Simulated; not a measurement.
Molecular dynamics of WH4ClOF (part 1 of 4)

- system: WH4ClOF
- method: RKS PBE0-D4/def2-SVP

It belongs to a series of runs on one base structure; here: dynamics from the highest image of the converged band.

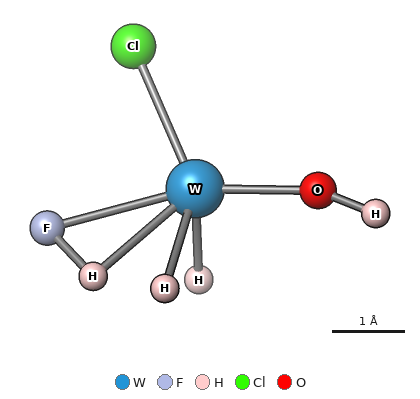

Figure 1. The structure as given in the input (ball-and-stick view, seen at a tilt). Sticks mark near contacts. Bond lengths as drawn: Cl–W 2.29 Å, F–H 1.10 Å, F–W 2.15 Å, H–O 0.96 Å, H–W 1.67 to 1.99 Å and O–W 1.80 Å.

### Input file
```yaml
crystal:
  periodic: [false, false, false]
  atoms:
    - { symbol: W, position_ang: [0.070584, 0.561054, -0.230151] }
    - { symbol: F, position_ang: [0.531938, 0.010829, 1.801187] }
    - { symbol: H, position_ang: [0.79855, -0.757192, 1.066983] }
    - { symbol: Cl, position_ang: [-0.024955, 2.652056, 0.690161] }
    - { symbol: H, position_ang: [-1.184586, -0.512598, 0.040405] }
    - { symbol: H, position_ang: [0.920469, -0.998366, -0.005222] }
    - { symbol: O, position_ang: [0.113324, 0.448108, -2.026246] }
    - { symbol: H, position_ang: [0.24208, 0.058508, -2.894718] }
basis:
  gaussian: { orbitals: def2-SVP }
hamiltonian:
  xc: pbe0
  dispersion: d4
md:
  timestep: 0.5
  n_steps: 200
  ensemble: nve
  temperature: 100.0
  initial_velocities: maxwell_boltzmann
  seed: 10503
```

Run on 2 threads of Arm Neoverse V1, 24 GiB of memory available, shared host.

Launch command:
```bash
dft run input.yaml --threads 2 --pin off --max-ram 3072MiB --backend cpu --events-out ev --progress --plain --runs-dir out
```

### What the program printed
```
Engine: dft, aarch64-unknown-linux-gnu
Functional definition: PBE0
  parameter a = 0.25
  parameter kappa = 0.804
  parameter beta = 0.06672455060314922
  exchange = (1 - a)*pbe_x(kappa = kappa, mu = beta*pi^2/3) + a*exact_x
  correlation = pbe_c(beta = beta)
1025 factors; integrals over basis functions are off by at most 2.7e-4 eV
mean field evaluation 1: about -19157.0227 eV, gradient 4.7e1 eV
mean field evaluation 2: about -19141.7298 eV, gradient 1.0e2 eV
mean field evaluation 4: about -19160.6307 eV, gradient 5.6e0 eV
mean field evaluation 8: about -19160.7551 eV, gradient 4.1e-1 eV
mean field evaluation 16: about -19160.7556 eV, gradient 1.1e-3 eV
mean field -19160.75555152 eV, -704.1447788918 hartree, gradient 5.6e-5 eV, S^2 0.000000; 0 other end points of the search recorded, 0 dependent functions left out
the calculation of the forces begins
reference -19160.75559773 eV, -704.1447805899 hartree; 26, 26 occupied and 72, 72 virtual orbitals, 1025 factors
md step     0: t =     0.00 fs  T =   100.0 K  F+E_penalty+E_count = -19160.90321470 eV  E_kin = 0.077556 eV  conserved = -19160.82565870 eV  (34 SCF iters)
these checks for a lower state are left out or cut short: starts, cluster_reference, orbital_swaps, neighbouring_geometries, increment
1025 factors; integrals over basis functions are off by at most 2.7e-4 eV
mean field -19160.75390796 eV, -704.1447184921 hartree, gradient 2.5e-5 eV, S^2 0.000000; 0 other end points of the search recorded, 0 dependent functions left out
the calculation of the forces begins
reference -19160.75395414 eV, -704.1447201893 hartree; 26, 26 occupied and 72, 72 virtual orbitals, 1025 factors
md step     1: t =     0.50 fs  T =    97.9 K  F+E_penalty+E_count = -19160.90151720 eV  E_kin = 0.075908 eV  conserved = -19160.82560903 eV  (40 SCF iters, 7 dispersion substeps)
[... from here on the SCF iterations and repeated set-up lines of each step are left out, up to the last step ...]
md step     2: t =     1.00 fs  T =    92.3 K  F+E_penalty+E_count = -19160.89706813 eV  E_kin = 0.071555 eV  conserved = -19160.82551346 eV  (39 SCF iters, 7 dispersion substeps)
md step     3: t =     1.50 fs  T =    85.0 K  F+E_penalty+E_count = -19160.89130614 eV  E_kin = 0.065893 eV  conserved = -19160.82541300 eV  (40 SCF iters, 7 dispersion substeps)
md step     4: t =     2.00 fs  T =    77.9 K  F+E_penalty+E_count = -19160.88577000 eV  E_kin = 0.060426 eV  conserved = -19160.82534419 eV  (42 SCF iters, 7 dispersion substeps)
md step     5: t =     2.50 fs  T =    72.5 K  F+E_penalty+E_count = -19160.88151949 eV  E_kin = 0.056192 eV  conserved = -19160.82532711 eV  (42 SCF iters, 7 dispersion substeps)
md step     6: t =     3.00 fs  T =    68.9 K  F+E_penalty+E_count = -19160.87881441 eV  E_kin = 0.053455 eV  conserved = -19160.82535991 eV  (42 SCF iters, 7 dispersion substeps)
md step     7: t =     3.50 fs  T =    66.7 K  F+E_penalty+E_count = -19160.87714339 eV  E_kin = 0.051723 eV  conserved = -19160.82541991 eV  (42 SCF iters, 7 dispersion substeps)
md step     8: t =     4.00 fs  T =    64.6 K  F+E_penalty+E_count = -19160.87558315 eV  E_kin = 0.050111 eV  conserved = -19160.82547195 eV  (41 SCF iters, 7 dispersion substeps)
md step     9: t =     4.50 fs  T =    61.7 K  F+E_penalty+E_count = -19160.87335262 eV  E_kin = 0.047871 eV  conserved = -19160.82548211 eV  (40 SCF iters, 7 dispersion substeps)
md step    10: t =     5.00 fs  T =    57.9 K  F+E_penalty+E_count = -19160.87032125 eV  E_kin = 0.044882 eV  conserved = -19160.82543928 eV  (41 SCF iters, 7 dispersion substeps)
md step    11: t =     5.50 fs  T =    53.9 K  F+E_penalty+E_count = -19160.86716815 eV  E_kin = 0.041802 eV  conserved = -19160.82536597 eV  (42 SCF iters, 7 dispersion substeps)
md step    12: t =     6.00 fs  T =    51.2 K  F+E_penalty+E_count = -19160.86502410 eV  E_kin = 0.039714 eV  conserved = -19160.82531019 eV  (42 SCF iters, 7 dispersion substeps)
md step    13: t =     6.50 fs  T =    50.8 K  F+E_penalty+E_count = -19160.86473751 eV  E_kin = 0.039423 eV  conserved = -19160.82531483 eV  (42 SCF iters, 7 dispersion substeps)
md step    14: t =     7.00 fs  T =    52.7 K  F+E_penalty+E_count = -19160.86622979 eV  E_kin = 0.040844 eV  conserved = -19160.82538558 eV  (42 SCF iters, 7 dispersion substeps)
md step    15: t =     7.50 fs  T =    55.4 K  F+E_penalty+E_count = -19160.86841358 eV  E_kin = 0.042929 eV  conserved = -19160.82548464 eV  (39 SCF iters, 7 dispersion substeps)
md step    16: t =     8.00 fs  T =    57.0 K  F+E_penalty+E_count = -19160.86975825 eV  E_kin = 0.044200 eV  conserved = -19160.82555822 eV  (35 SCF iters, 7 dispersion substeps)
md step    17: t =     8.50 fs  T =    56.1 K  F+E_penalty+E_count = -19160.86911198 eV  E_kin = 0.043542 eV  conserved = -19160.82557043 eV  (42 SCF iters, 7 dispersion substeps)
md step    18: t =     9.00 fs  T =    52.5 K  F+E_penalty+E_count = -19160.86626131 eV  E_kin = 0.040741 eV  conserved = -19160.82552075 eV  (42 SCF iters, 7 dispersion substeps)
md step    19: t =     9.50 fs  T =    47.1 K  F+E_penalty+E_count = -19160.86195632 eV  E_kin = 0.036519 eV  conserved = -19160.82543740 eV  (42 SCF iters, 7 dispersion substeps)
md step    20: t =    10.00 fs  T =    41.4 K  F+E_penalty+E_count = -19160.85748480 eV  E_kin = 0.032126 eV  conserved = -19160.82535887 eV  (42 SCF iters, 7 dispersion substeps)
md step    21: t =    10.50 fs  T =    37.1 K  F+E_penalty+E_count = -19160.85407298 eV  E_kin = 0.028757 eV  conserved = -19160.82531635 eV  (41 SCF iters, 7 dispersion substeps)
md step    22: t =    11.00 fs  T =    34.9 K  F+E_penalty+E_count = -19160.85239034 eV  E_kin = 0.027067 eV  conserved = -19160.82532343 eV  (41 SCF iters, 7 dispersion substeps)
md step    23: t =    11.50 fs  T =    34.8 K  F+E_penalty+E_count = -19160.85233295 eV  E_kin = 0.026961 eV  conserved = -19160.82537217 eV  (42 SCF iters, 7 dispersion substeps)
md step    24: t =    12.00 fs  T =    35.7 K  F+E_penalty+E_count = -19160.85314950 eV  E_kin = 0.027713 eV  conserved = -19160.82543625 eV  (42 SCF iters, 7 dispersion substeps)
md step    25: t =    12.50 fs  T =    36.6 K  F+E_penalty+E_count = -19160.85386142 eV  E_kin = 0.028382 eV  conserved = -19160.82547986 eV  (42 SCF iters, 7 dispersion substeps)
md step    26: t =    13.00 fs  T =    36.5 K  F+E_penalty+E_count = -19160.85381958 eV  E_kin = 0.028345 eV  conserved = -19160.82547488 eV  (41 SCF iters, 7 dispersion substeps)
md step    27: t =    13.50 fs  T =    35.7 K  F+E_penalty+E_count = -19160.85312922 eV  E_kin = 0.027710 eV  conserved = -19160.82541937 eV  (41 SCF iters, 7 dispersion substeps)
md step    28: t =    14.00 fs  T =    35.2 K  F+E_penalty+E_count = -19160.85266305 eV  E_kin = 0.027318 eV  conserved = -19160.82534537 eV  (41 SCF iters, 7 dispersion substeps)
md step    29: t =    14.50 fs  T =    36.4 K  F+E_penalty+E_count = -19160.85355955 eV  E_kin = 0.028256 eV  conserved = -19160.82530370 eV  (41 SCF iters, 7 dispersion substeps)
md step    30: t =    15.00 fs  T =    40.1 K  F+E_penalty+E_count = -19160.85644967 eV  E_kin = 0.031120 eV  conserved = -19160.82532986 eV  (41 SCF iters, 7 dispersion substeps)
md step    31: t =    15.50 fs  T =    45.8 K  F+E_penalty+E_count = -19160.86092371 eV  E_kin = 0.035507 eV  conserved = -19160.82541679 eV  (41 SCF iters, 7 dispersion substeps)
md step    32: t =    16.00 fs  T =    51.7 K  F+E_penalty+E_count = -19160.86564076 eV  E_kin = 0.040122 eV  conserved = -19160.82551835 eV  (41 SCF iters, 7 dispersion substeps)
md step    33: t =    16.50 fs  T =    56.0 K  F+E_penalty+E_count = -19160.86902526 eV  E_kin = 0.043444 eV  conserved = -19160.82558142 eV  (35 SCF iters, 7 dispersion substeps)
md step    34: t =    17.00 fs  T =    57.4 K  F+E_penalty+E_count = -19160.87007997 eV  E_kin = 0.044502 eV  conserved = -19160.82557839 eV  (41 SCF iters, 7 dispersion substeps)
md step    35: t =    17.50 fs  T =    55.8 K  F+E_penalty+E_count = -19160.86882526 eV  E_kin = 0.043308 eV  conserved = -19160.82551708 eV  (41 SCF iters, 7 dispersion substeps)
md step    36: t =    18.00 fs  T =    52.6 K  F+E_penalty+E_count = -19160.86619166 eV  E_kin = 0.040761 eV  conserved = -19160.82543050 eV  (41 SCF iters, 7 dispersion substeps)
md step    37: t =    18.50 fs  T =    49.2 K  F+E_penalty+E_count = -19160.86351718 eV  E_kin = 0.038160 eV  conserved = -19160.82535708 eV  (41 SCF iters, 7 dispersion substeps)
md step    38: t =    19.00 fs  T =    47.2 K  F+E_penalty+E_count = -19160.86194606 eV  E_kin = 0.036621 eV  conserved = -19160.82532476 eV  (41 SCF iters, 7 dispersion substeps)
md step    39: t =    19.50 fs  T =    47.2 K  F+E_penalty+E_count = -19160.86198511 eV  E_kin = 0.036643 eV  conserved = -19160.82534225 eV  (42 SCF iters, 7 dispersion substeps)
md step    40: t =    20.00 fs  T =    49.0 K  F+E_penalty+E_count = -19160.86336535 eV  E_kin = 0.037968 eV  conserved = -19160.82539694 eV  (42 SCF iters, 7 dispersion substeps)
md step    41: t =    20.50 fs  T =    51.3 K  F+E_penalty+E_count = -19160.86524481 eV  E_kin = 0.039786 eV  conserved = -19160.82545884 eV  (41 SCF iters, 7 dispersion substeps)
md step    42: t =    21.00 fs  T =    53.1 K  F+E_penalty+E_count = -19160.86667972 eV  E_kin = 0.041188 eV  conserved = -19160.82549218 eV  (41 SCF iters, 7 dispersion substeps)
md step    43: t =    21.50 fs  T =    53.8 K  F+E_penalty+E_count = -19160.86717430 eV  E_kin = 0.041699 eV  conserved = -19160.82547492 eV  (42 SCF iters, 7 dispersion substeps)
md step    44: t =    22.00 fs  T =    53.6 K  F+E_penalty+E_count = -19160.86701902 eV  E_kin = 0.041606 eV  conserved = -19160.82541345 eV  (42 SCF iters, 7 dispersion substeps)
md step    45: t =    22.50 fs  T =    53.9 K  F+E_penalty+E_count = -19160.86716960 eV  E_kin = 0.041822 eV  conserved = -19160.82534737 eV  (42 SCF iters, 7 dispersion substeps)
md step    46: t =    23.00 fs  T =    55.8 K  F+E_penalty+E_count = -19160.86863702 eV  E_kin = 0.043311 eV  conserved = -19160.82532651 eV  (41 SCF iters, 7 dispersion substeps)
md step    47: t =    23.50 fs  T =    59.8 K  F+E_penalty+E_count = -19160.87173150 eV  E_kin = 0.046355 eV  conserved = -19160.82537625 eV  (42 SCF iters, 7 dispersion substeps)
md step    48: t =    24.00 fs  T =    64.7 K  F+E_penalty+E_count = -19160.87568498 eV  E_kin = 0.050209 eV  conserved = -19160.82547641 eV  (42 SCF iters, 7 dispersion substeps)
md step    49: t =    24.50 fs  T =    68.8 K  F+E_penalty+E_count = -19160.87895667 eV  E_kin = 0.053382 eV  conserved = -19160.82557465 eV  (42 SCF iters, 7 dispersion substeps)
md step    50: t =    25.00 fs  T =    70.1 K  F+E_penalty+E_count = -19160.88002705 eV  E_kin = 0.054405 eV  conserved = -19160.82562155 eV  (34 SCF iters, 7 dispersion substeps)
md step    51: t =    25.50 fs  T =    67.8 K  F+E_penalty+E_count = -19160.87815896 eV  E_kin = 0.052560 eV  conserved = -19160.82559863 eV  (41 SCF iters, 7 dispersion substeps)
md step    52: t =    26.00 fs  T =    62.1 K  F+E_penalty+E_count = -19160.87369796 eV  E_kin = 0.048176 eV  conserved = -19160.82552188 eV  (41 SCF iters, 7 dispersion substeps)
md step    53: t =    26.50 fs  T =    54.7 K  F+E_penalty+E_count = -19160.86783699 eV  E_kin = 0.042409 eV  conserved = -19160.82542759 eV  (42 SCF iters, 7 dispersion substeps)
md step    54: t =    27.00 fs  T =    47.3 K  F+E_penalty+E_count = -19160.86205710 eV  E_kin = 0.036704 eV  conserved = -19160.82535288 eV  (41 SCF iters, 7 dispersion substeps)
md step    55: t =    27.50 fs  T =    41.5 K  F+E_penalty+E_count = -19160.85754130 eV  E_kin = 0.032219 eV  conserved = -19160.82532196 eV  (42 SCF iters, 7 dispersion substeps)
md step    56: t =    28.00 fs  T =    38.0 K  F+E_penalty+E_count = -19160.85478874 eV  E_kin = 0.029450 eV  conserved = -19160.82533912 eV  (42 SCF iters, 7 dispersion substeps)
md step    57: t =    28.50 fs  T =    36.3 K  F+E_penalty+E_count = -19160.85354609 eV  E_kin = 0.028158 eV  conserved = -19160.82538822 eV  (42 SCF iters, 7 dispersion substeps)
md step    58: t =    29.00 fs  T =    35.6 K  F+E_penalty+E_count = -19160.85306495 eV  E_kin = 0.027627 eV  conserved = -19160.82543843 eV  (41 SCF iters, 7 dispersion substeps)
md step    59: t =    29.50 fs  T =    35.0 K  F+E_penalty+E_count = -19160.85258761 eV  E_kin = 0.027130 eV  conserved = -19160.82545721 eV  (40 SCF iters, 7 dispersion substeps)
md step    60: t =    30.00 fs  T =    34.1 K  F+E_penalty+E_count = -19160.85184788 eV  E_kin = 0.026419 eV  conserved = -19160.82542875 eV  (42 SCF iters, 7 dispersion substeps)
md step    61: t =    30.50 fs  T =    33.4 K  F+E_penalty+E_count = -19160.85130086 eV  E_kin = 0.025933 eV  conserved = -19160.82536836 eV  (41 SCF iters, 7 dispersion substeps)
md step    62: t =    31.00 fs  T =    34.2 K  F+E_penalty+E_count = -19160.85187277 eV  E_kin = 0.026553 eV  conserved = -19160.82531937 eV  (41 SCF iters, 7 dispersion substeps)
md step    63: t =    31.50 fs  T =    37.4 K  F+E_penalty+E_count = -19160.85430006 eV  E_kin = 0.028975 eV  conserved = -19160.82532536 eV  (40 SCF iters, 7 dispersion substeps)
md step    64: t =    32.00 fs  T =    42.6 K  F+E_penalty+E_count = -19160.85847285 eV  E_kin = 0.033076 eV  conserved = -19160.82539716 eV  (41 SCF iters, 7 dispersion substeps)
md step    65: t =    32.50 fs  T =    48.7 K  F+E_penalty+E_count = -19160.86327648 eV  E_kin = 0.037775 eV  conserved = -19160.82550151 eV  (40 SCF iters, 7 dispersion substeps)
md step    66: t =    33.00 fs  T =    53.5 K  F+E_penalty+E_count = -19160.86709449 eV  E_kin = 0.041511 eV  conserved = -19160.82558339 eV  (40 SCF iters, 7 dispersion substeps)
md step    67: t =    33.50 fs  T =    55.5 K  F+E_penalty+E_count = -19160.86864572 eV  E_kin = 0.043044 eV  conserved = -19160.82560182 eV  (35 SCF iters, 7 dispersion substeps)
md step    68: t =    34.00 fs  T =    54.2 K  F+E_penalty+E_count = -19160.86761897 eV  E_kin = 0.042068 eV  conserved = -19160.82555146 eV  (40 SCF iters, 7 dispersion substeps)
md step    69: t =    34.50 fs  T =    50.7 K  F+E_penalty+E_count = -19160.86477217 eV  E_kin = 0.039313 eV  conserved = -19160.82545907 eV  (40 SCF iters, 7 dispersion substeps)
md step    70: t =    35.00 fs  T =    46.6 K  F+E_penalty+E_count = -19160.86152980 eV  E_kin = 0.036164 eV  conserved = -19160.82536556 eV  (41 SCF iters, 7 dispersion substeps)
md step    71: t =    35.50 fs  T =    43.9 K  F+E_penalty+E_count = -19160.85934783 eV  E_kin = 0.034041 eV  conserved = -19160.82530697 eV  (40 SCF iters, 7 dispersion substeps)
md step    72: t =    36.00 fs  T =    43.6 K  F+E_penalty+E_count = -19160.85914334 eV  E_kin = 0.033841 eV  conserved = -19160.82530223 eV  (40 SCF iters, 7 dispersion substeps)
md step    73: t =    36.50 fs  T =    46.0 K  F+E_penalty+E_count = -19160.86099251 eV  E_kin = 0.035644 eV  conserved = -19160.82534807 eV  (41 SCF iters, 7 dispersion substeps)
md step    74: t =    37.00 fs  T =    50.0 K  F+E_penalty+E_count = -19160.86418270 eV  E_kin = 0.038762 eV  conserved = -19160.82542051 eV  (41 SCF iters, 7 dispersion substeps)
md step    75: t =    37.50 fs  T =    54.3 K  F+E_penalty+E_count = -19160.86759322 eV  E_kin = 0.042110 eV  conserved = -19160.82548332 eV  (41 SCF iters, 7 dispersion substeps)
md step    76: t =    38.00 fs  T =    57.7 K  F+E_penalty+E_count = -19160.87026302 eV  E_kin = 0.044760 eV  conserved = -19160.82550345 eV  (41 SCF iters, 7 dispersion substeps)
md step    77: t =    38.50 fs  T =    59.9 K  F+E_penalty+E_count = -19160.87189313 eV  E_kin = 0.046422 eV  conserved = -19160.82547115 eV  (41 SCF iters, 7 dispersion substeps)
md step    78: t =    39.00 fs  T =    61.3 K  F+E_penalty+E_count = -19160.87298627 eV  E_kin = 0.047576 eV  conserved = -19160.82541028 eV  (40 SCF iters, 7 dispersion substeps)
md step    79: t =    39.50 fs  T =    63.3 K  F+E_penalty+E_count = -19160.87447115 eV  E_kin = 0.049103 eV  conserved = -19160.82536801 eV  (40 SCF iters, 7 dispersion substeps)
md step    80: t =    40.00 fs  T =    66.5 K  F+E_penalty+E_count = -19160.87698351 eV  E_kin = 0.051600 eV  conserved = -19160.82538343 eV  (40 SCF iters, 7 dispersion substeps)
md step    81: t =    40.50 fs  T =    70.7 K  F+E_penalty+E_count = -19160.88028162 eV  E_kin = 0.054825 eV  conserved = -19160.82545677 eV  (39 SCF iters, 7 dispersion substeps)
md step    82: t =    41.00 fs  T =    74.4 K  F+E_penalty+E_count = -19160.88324523 eV  E_kin = 0.057698 eV  conserved = -19160.82554737 eV  (40 SCF iters, 7 dispersion substeps)
md step    83: t =    41.50 fs  T =    75.9 K  F+E_penalty+E_count = -19160.88448859 eV  E_kin = 0.058886 eV  conserved = -19160.82560218 eV  (41 SCF iters, 7 dispersion substeps)
md step    84: t =    42.00 fs  T =    74.2 K  F+E_penalty+E_count = -19160.88316709 eV  E_kin = 0.057577 eV  conserved = -19160.82558994 eV  (40 SCF iters, 7 dispersion substeps)
md step    85: t =    42.50 fs  T =    69.6 K  F+E_penalty+E_count = -19160.87946523 eV  E_kin = 0.053950 eV  conserved = -19160.82551564 eV  (35 SCF iters, 7 dispersion substeps)
md step    86: t =    43.00 fs  T =    63.3 K  F+E_penalty+E_count = -19160.87453269 eV  E_kin = 0.049120 eV  conserved = -19160.82541243 eV  (40 SCF iters, 7 dispersion substeps)
md step    87: t =    43.50 fs  T =    57.6 K  F+E_penalty+E_count = -19160.86998213 eV  E_kin = 0.044661 eV  conserved = -19160.82532147 eV  (40 SCF iters, 7 dispersion substeps)
md step    88: t =    44.00 fs  T =    54.1 K  F+E_penalty+E_count = -19160.86724419 eV  E_kin = 0.041969 eV  conserved = -19160.82527508 eV  (40 SCF iters, 7 dispersion substeps)
md step    89: t =    44.50 fs  T =    53.9 K  F+E_penalty+E_count = -19160.86705481 eV  E_kin = 0.041768 eV  conserved = -19160.82528632 eV  (40 SCF iters, 7 dispersion substeps)
md step    90: t =    45.00 fs  T =    56.6 K  F+E_penalty+E_count = -19160.86924718 eV  E_kin = 0.043901 eV  conserved = -19160.82534571 eV  (40 SCF iters, 7 dispersion substeps)
md step    91: t =    45.50 fs  T =    61.2 K  F+E_penalty+E_count = -19160.87290381 eV  E_kin = 0.047479 eV  conserved = -19160.82542433 eV  (40 SCF iters, 7 dispersion substeps)
md step    92: t =    46.00 fs  T =    66.2 K  F+E_penalty+E_count = -19160.87681504 eV  E_kin = 0.051330 eV  conserved = -19160.82548461 eV  (40 SCF iters, 7 dispersion substeps)
md step    93: t =    46.50 fs  T =    70.4 K  F+E_penalty+E_count = -19160.88007054 eV  E_kin = 0.054575 eV  conserved = -19160.82549584 eV  (40 SCF iters, 7 dispersion substeps)
md step    94: t =    47.00 fs  T =    73.6 K  F+E_penalty+E_count = -19160.88251628 eV  E_kin = 0.057062 eV  conserved = -19160.82545476 eV  (40 SCF iters, 7 dispersion substeps)
md step    95: t =    47.50 fs  T =    76.6 K  F+E_penalty+E_count = -19160.88479252 eV  E_kin = 0.059401 eV  conserved = -19160.82539187 eV  (40 SCF iters, 7 dispersion substeps)
md step    96: t =    48.00 fs  T =    80.6 K  F+E_penalty+E_count = -19160.88786560 eV  E_kin = 0.062511 eV  conserved = -19160.82535436 eV  (40 SCF iters, 7 dispersion substeps)
md step    97: t =    48.50 fs  T =    86.3 K  F+E_penalty+E_count = -19160.89230902 eV  E_kin = 0.066935 eV  conserved = -19160.82537388 eV  (39 SCF iters, 7 dispersion substeps)
md step    98: t =    49.00 fs  T =    93.3 K  F+E_penalty+E_count = -19160.89782754 eV  E_kin = 0.072386 eV  conserved = -19160.82544139 eV  (41 SCF iters, 7 dispersion substeps)
md step    99: t =    49.50 fs  T =   100.4 K  F+E_penalty+E_count = -19160.90339173 eV  E_kin = 0.077879 eV  conserved = -19160.82551313 eV  (40 SCF iters, 7 dispersion substeps)
md step   100: t =    50.00 fs  T =   106.2 K  F+E_penalty+E_count = -19160.90789590 eV  E_kin = 0.082353 eV  conserved = -19160.82554246 eV  (40 SCF iters, 7 dispersion substeps)
md step   101: t =    50.50 fs  T =   110.1 K  F+E_penalty+E_count = -19160.91087313 eV  E_kin = 0.085364 eV  conserved = -19160.82550889 eV  (40 SCF iters, 7 dispersion substeps)
```

Run time: the PBE0-D4/def2-SVP dynamics run behind this (8 atoms in its input) needed 11 min of wall time on 2 threads of Arm Neoverse V1. The machine was shared, so the time is rough. The program was a development build.
